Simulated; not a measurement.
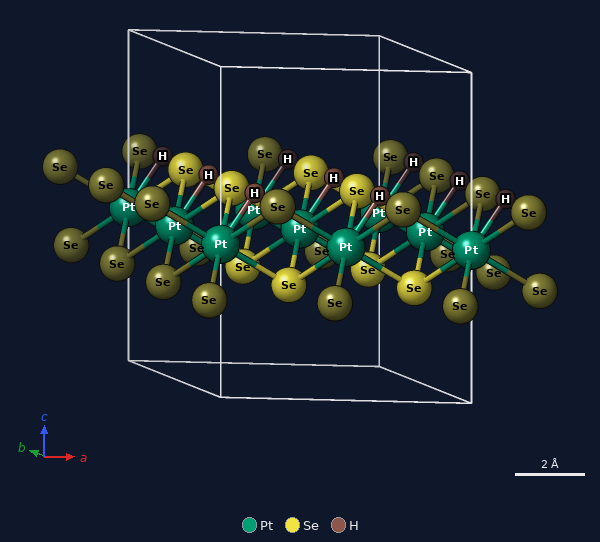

Figure 1. The input geometry (ball-and-stick view of the 2 × 2 repeat of the cell, with the vacuum cut short, seen slightly off an axis; neighbours outside the cell are drawn fainter). An atom can appear more than once, as a periodic image.

**Geometry relaxation, with input and output: PtHSe$_{2}$ (part 1 of 3)**

System: PtHSe$_{2}$ (slab, 4 atoms in the cell).
Method: DFT PBE+D3(BJ), scalar-relativistic, plane waves, PAW, PAW set soft_1, spin-polarised.

The input holds or restrains some coordinates. Forces given for the steps count only the free coordinates.

## Log
```
Engine: dft, aarch64-unknown-linux-gnu
Pseudopotentials: kind: paw
Pseudopotential: Pt, paw, valence charge 18, recommended cutoff 420 eV (normal), [file]
Pseudopotential: Se, paw, valence charge 16, recommended cutoff 420 eV (normal), [file]
Pseudopotential: H, paw, valence charge 1, recommended cutoff 420 eV (normal), [file]
Functional definition: PBE
  parameter kappa = 0.804
  parameter beta = 0.06672455060314922
  exchange = pbe_x(kappa = kappa, mu = beta*pi^2/3)
  correlation = pbe_c(beta = beta)
Crystal: 4 atoms, lattice volume = 215.915 Å³
Basis set: ecut = 420 eV, 4225 PW (Γ), exchange–correlation on 50×50×250 points (8 copies of the dense FFT grid, shifted against one another)
Bands: 32, of which v1, the nominal top of the filled ones, is band 26 counted from 1 (25 counted from 0)
Symmetry: 2 space group operations
k-points: 25 of 81 (time reversal used)
Non-local potential: Pt, projectors of the file, l = 0: 3, l = 1: 2, l = 2: 2, l = 3: 1
Non-local potential: Se, projectors of the file, l = 0: 2, l = 1: 2, l = 2: 3, l = 3: 1
Non-local potential: H, projectors of the file, l = 0: 2, l = 1: 1
PAW form: soft (Blöchl's): semilocal exchange-correlation on the pseudo side does not see the compensation charge
PAW one-centre angular grid: Pt, 590 points (default); XC on 64 Gauss nodes
PAW one-centre angular grid: Se, 590 points (default); XC on 64 Gauss nodes
PAW one-centre angular grid: H, 110 points (default); XC on 64 Gauss nodes
Initial density: superposition of atomic densities (neutral atoms: chi_scale 0, normalization atom)
Starting moments: Σ|m| = 1 μB on 1 of 4 sites
Initial wavefunctions: pseudopotential atomic-orbital guess
Functional: x = pbe(κ = 0.804, μ = 0.2195149727645171), c = pbe(β = 0.06672455060314922)
SCF iter   1: F=—  HF=-23479.311710 eV  |F-HF|=—  |Δ(HF+E_count)|=         —  Δρ=2.34e-2 (↑2.00e-2 ↓2.34e-2)  dr2=4.01e0  dr2_m=1.47e-1  M=0.334 μB ∫|m|=0.396 μB  β_m=0.30  ethr=3.10e-3  p=0.000 e·Å  D=1.11e-5 V/Å  ΔV_dip=-0.00 eV  dr2_dipole=9.63e-3  V_vac-E_F(+/−)=4.37/4.37 eV  ⟨swp⟩=8.6  Hψ=7709  notcnv=0  defer=1
efield: sawtooth ramp at fractional position 0.7769 (placed from the atoms, in the widest stretch of the axis that holds none; the zero of the levels goes with the place), width 0.0400; the density the first Hamiltonian is built on has a dipole p = 0.000 e·Å; the dipole correction subtracts the counter field D = 1.11e-5 V/Å, which shifts the + side's vacuum level by -0.00 eV against the − side's; the planar-averaged density in the ramp window peaks in size at 7.6e-6 e/Å³
preconditioner: auto → LDOS  [metal: Δε(μ)=0.035 eV  Ē_g=10.149 eV  σ=0.050 eV  W_gap=0.37  n_scr=42 (ndim 8)  ℏωp=12.1 eV  f_vac=0.666  D(μ)=2.01/eV (n_scr^D=6)]
spin=Collinear: LDOS preconditioning applied to the charge; magnetization (m = ρ↑ − ρ↓) channel mixes plain (no charge-response kernel on spin).
SCF iter   2: F=—  HF=-23479.217796 eV  |F-HF|=—  |Δ(HF+E_count)|=   9.39e-2  Δρ=1.79e-2 (↑1.41e-2 ↓1.79e-2)  dr2=2.10e0  dr2_m=1.03e-1  M=0.261 μB ∫|m|=0.320 μB  β_m=0.30  ethr=3.10e-3  p=0.008 e·Å  D=7.01e-3 V/Å  ΔV_dip=-0.13 eV  dr2_dipole=6.52e-4  V_vac-E_F(+/−)=4.42/4.54 eV  ⟨swp⟩=2.3  Hψ=2470  notcnv=0  defer=86  κ⁻¹=1.0e0(r=1)
SCF iter   3: F=—  HF=-23479.024326 eV  |F-HF|=—  |Δ(HF+E_count)|=   1.93e-1  Δρ=8.98e-3 (↑5.41e-3 ↓8.98e-3)  dr2=1.86e-1  dr2_m=6.71e-2  M=0.244 μB ∫|m|=0.284 μB  β_m=0.30  ethr=3.10e-3  p=0.023 e·Å  D=1.96e-2 V/Å  ΔV_dip=-0.36 eV  dr2_dipole=3.28e-3  V_vac-E_F(+/−)=4.32/4.68 eV  ⟨swp⟩=2.0  Hψ=2218  notcnv=0  defer=86  κ⁻¹=1.2e-2(r=2)
SCF iter   4: F=—  HF=-23479.066734 eV  |F-HF|=—  |Δ(HF+E_count)|=   4.24e-2  Δρ=6.63e-3 (↑3.61e-3 ↓6.63e-3)  dr2=7.79e-2  dr2_m=4.40e-2  M=0.206 μB ∫|m|=0.245 μB  β_m=0.30  ethr=3.64e-4  p=0.024 e·Å  D=1.98e-2 V/Å  ΔV_dip=-0.36 eV  dr2_dipole=3.74e-3  V_vac-E_F(+/−)=4.39/4.75 eV  ⟨swp⟩=2.6  Hψ=2964  notcnv=0  defer=86  κ⁻¹=6.0e-3(r=3)
SCF iter   5: F=—  HF=-23479.100688 eV  |F-HF|=—  |Δ(HF+E_count)|=   3.40e-2  Δρ=5.19e-3 (↑2.78e-3 ↓5.19e-3)  dr2=4.50e-2  dr2_m=2.78e-2  M=0.189 μB ∫|m|=0.221 μB  β_m=0.30  ethr=1.53e-4  p=0.024 e·Å  D=2.00e-2 V/Å  ΔV_dip=-0.36 eV  dr2_dipole=3.23e-3  V_vac-E_F(+/−)=4.42/4.78 eV  ⟨swp⟩=2.1  Hψ=2079  notcnv=0  defer=84  κ⁻¹=3.5e-4(r=4)
SCF iter   6: F=—  HF=-23479.118539 eV  |F-HF|=—  |Δ(HF+E_count)|=   1.79e-2  Δρ=3.58e-3 (↑2.63e-3 ↓3.58e-3)  dr2=7.07e-3  dr2_m=1.80e-2  M=0.178 μB ∫|m|=0.205 μB  β_m=0.30  ethr=8.83e-5  p=0.022 e·Å  D=1.86e-2 V/Å  ΔV_dip=-0.34 eV  dr2_dipole=3.18e-4  V_vac-E_F(+/−)=4.47/4.80 eV  ⟨swp⟩=2.4  Hψ=2032  notcnv=0  defer=84  κ⁻¹=4.0e-5(r=5)
SCF iter   7: F=—  HF=-23479.131439 eV  |F-HF|=—  |Δ(HF+E_count)|=   1.29e-2  Δρ=2.86e-3 (↑2.22e-3 ↓2.86e-3)  dr2=2.37e-3  dr2_m=1.26e-2  M=0.155 μB ∫|m|=0.181 μB  β_m=0.30  ethr=1.39e-5  p=0.022 e·Å  D=1.81e-2 V/Å  ΔV_dip=-0.33 eV  dr2_dipole=1.80e-4  V_vac-E_F(+/−)=4.48/4.81 eV  ⟨swp⟩=2.1  Hψ=2457  notcnv=0  defer=84  κ⁻¹=2.5e-5(r=6)
SCF iter   8: F=—  HF=-23479.140764 eV  |F-HF|=—  |Δ(HF+E_count)|=   9.32e-3  Δρ=2.28e-3 (↑2.13e-3 ↓2.28e-3)  dr2=2.20e-4  dr2_m=9.59e-3  M=0.126 μB ∫|m|=0.149 μB  β_m=0.61  ethr=4.64e-6  p=0.020 e·Å  D=1.69e-2 V/Å  ΔV_dip=-0.31 eV  dr2_dipole=7.12e-6  V_vac-E_F(+/−)=4.50/4.80 eV  ⟨swp⟩=2.1  Hψ=2310  notcnv=0  defer=84
Mixer restart at iter 8: flushing history
spin-set hold released at iteration 8 (site moments contracting): the magnetisation degrees of freedom join the quasi-Newton model from the next iteration; the mixer history was flushed
SCF iter   9: F=—  HF=-23479.153356 eV  |F-HF|=—  |Δ(HF+E_count)|=   1.26e-2  Δρ=1.76e-3 (↑1.44e-3 ↓1.76e-3)  dr2=5.73e-4  dr2_m=5.01e-3  M=0.075 μB ∫|m|=0.096 μB  β_m=0.65  ethr=4.31e-7  p=0.020 e·Å  D=1.67e-2 V/Å  ΔV_dip=-0.30 eV  dr2_dipole=5.82e-5  V_vac-E_F(+/−)=4.51/4.81 eV  ⟨swp⟩=3.2  Hψ=2697  notcnv=0  defer=84
density mixer auto → msr1: a metal under ldos (density of states about μ 0.77 of a free-electron gas's, 42 screened modes)
SCF iter  10: F=—  HF=-23479.163783 eV  |F-HF|=—  |Δ(HF+E_count)|=   1.04e-2  Δρ=4.04e-4 (↑4.04e-4 ↓3.20e-4)  dr2=2.13e-4  dr2_m=2.18e-4  M=0.002 μB ∫|m|=0.012 μB  β_m=0.66  ethr=4.31e-7  p=0.018 e·Å  D=1.50e-2 V/Å  ΔV_dip=-0.27 eV  dr2_dipole=2.25e-6  V_vac-E_F(+/−)=4.53/4.80 eV  ⟨swp⟩=4.3  Hψ=3866  notcnv=0  defer=85
SCF iter  11: F=—  HF=-23479.164179 eV  |F-HF|=—  |Δ(HF+E_count)|=   3.96e-4  Δρ=1.83e-4 (↑1.18e-4 ↓1.83e-4)  dr2=1.23e-4  dr2_m=2.45e-5  M=0.011 μB ∫|m|=0.014 μB  β_m=0.76  ethr=4.17e-7  p=0.018 e·Å  D=1.53e-2 V/Å  ΔV_dip=-0.28 eV  dr2_dipole=7.73e-6  V_vac-E_F(+/−)=4.53/4.81 eV  ⟨swp⟩=2.2  Hψ=2454  notcnv=0  defer=85
SCF iter  12: F=—  HF=-23479.164221 eV  |F-HF|=—  |Δ(HF+E_count)|=   4.21e-5  Δρ=1.28e-4 (↑5.49e-5 ↓1.28e-4)  dr2=3.83e-5  dr2_m=1.37e-5  M=0.007 μB ∫|m|=0.009 μB  β_m=0.71  ethr=2.42e-7  p=0.018 e·Å  D=1.54e-2 V/Å  ΔV_dip=-0.28 eV  dr2_dipole=3.91e-6  V_vac-E_F(+/−)=4.53/4.80 eV  ⟨swp⟩=2.0  Hψ=2088  notcnv=0  defer=85
SCF iter  13: F=—  HF=-23479.164239 eV  |F-HF|=—  |Δ(HF+E_count)|=   1.80e-5  Δρ=6.25e-5 (↑3.75e-5 ↓6.25e-5)  dr2=9.87e-6  dr2_m=4.13e-6  M=0.003 μB ∫|m|=0.004 μB  β_m=0.75  ethr=3.06e-8  p=0.018 e·Å  D=1.52e-2 V/Å  ΔV_dip=-0.28 eV  dr2_dipole=1.45e-6  V_vac-E_F(+/−)=4.53/4.80 eV  ⟨swp⟩=21.0  Hψ=17002  notcnv=0
SCF iter  14: F=—  HF=-23479.164247 eV  |F-HF|=—  |Δ(HF+E_count)|=   8.32e-6  Δρ=1.11e-5 (↑7.74e-6 ↓1.11e-5)  dr2=3.60e-7  dr2_m=1.12e-7  M=0.000 μB ∫|m|=0.001 μB  β_m=0.74  ethr=1.93e-8  p=0.018 e·Å  D=1.51e-2 V/Å  ΔV_dip=-0.27 eV  dr2_dipole=1.10e-8  V_vac-E_F(+/−)=4.53/4.80 eV  ⟨swp⟩=16.0  Hψ=15259  notcnv=0
SCF iter  15: F=-23479.164248 eV  HF=-23479.164248 eV  |F-HF|=4.99e-8  |Δ(HF+E_count)|=   2.11e-7  Δρ=2.42e-6 (↑2.26e-6 ↓2.42e-6)  dr2=8.73e-8  dr2_m=5.18e-9  M=0.000 μB ∫|m|=0.000 μB  ethr=7.06e-10  p=0.018 e·Å  D=1.51e-2 V/Å  ΔV_dip=-0.27 eV  dr2_dipole=1.80e-8  V_vac-E_F(+/−)=4.53/4.80 eV  ⟨swp⟩=13.6  Hψ=12006  notcnv=0
WARN: the starting moments were not kept: the SCF closed with an absolute magnetisation of 9.3e-5 μB, where they sum to 1 μB in size (1 site). That is at most 0.1 of that sum. Measured as dr2_m measures the in/out step, that magnetisation stands 7.5e-10 eV from none, at or under the dr2_threshold of 1.6e-5 eV: it is no larger than a step whose dr2_m would equal this threshold. The system may hold no moment; this SCF shows only that its start led to no more than that. To try another start: raise the starting moments (crystal.atoms[].spin, magnetization.per_species, magnetization.initial_magnetization, or on a non-collinear deck that types none of these the spinor_matrix: blocks that start its atoms; where the total moment is fixed, keep their sum and leave initial_magnetization as it is; typed ones take the place of any that the run laid by itself, positive ones on a crystal's lanthanoids without a Hubbard term where scf.initial_density.shell_occupations: [] is typed) or, if the notice of its spin-set hold's release reads "site moments contracting" or "site moments show no strong build", lengthen the hold (scf.mixing.spin_hold: { on: { confirm: 4 } }). Each may lead to a state that holds a moment. A second SCF, from the converged charge density, with the starting moments and any scf.initial_density.shell_occupations laid on it anew, would have followed, and was not run: the deck does not ask for one (magnetization.retry_lost_moments is false, the default). To let it run, set magnetization.retry_lost_moments: true and run the deck again, where that key's refused combinations let it; where memory then withholds it, that run's warning says so.
SCF 1 converged in 15 iterations: F = -23479.164248 eV  dr2 = 8.73e-8
  greatest PAW one-centre occupation: 1.000 electrons in one spin orbital (limit 2), on the Pt atom at site 0 (counted from 0), in its partial waves of l = 0
relax step   1: F+E_penalty+E_count = -23479.16424752 eV  Δ(F+E_penalty+E_count) = +0.000e0 eV  max|allowed force component| = 4.183e-1 eV/Å  Δτ_max = 0.0000 Å  (15 SCF iters, dr2 threshold 1.56e-5 eV, accepted)
Initial density: handed on by an earlier stage of this run
Starting moments: Σ|m| = 1 μB on 1 of 4 sites; this step starts from the density that it was given
Initial wavefunctions: those handed on with the density
iter 1 solved again at ethr=1.17e-5 eV; its pass at ethr=3.10e-3 eV (dr2=5.98e-3 eV) is discarded
```

Timing: the PBE+D3(BJ) relaxation behind this (4 atoms in its input) took 3.5 min on one thread of Arm Neoverse V2, with a peak memory of 0.59 GiB. Launch command: `dft run input.yaml --threads 1 --pin off --max-ram 3072MiB --backend cpu --events-out ev --progress --plain --runs-dir out`. The host was shared, so the time is rough. The program was a development build.
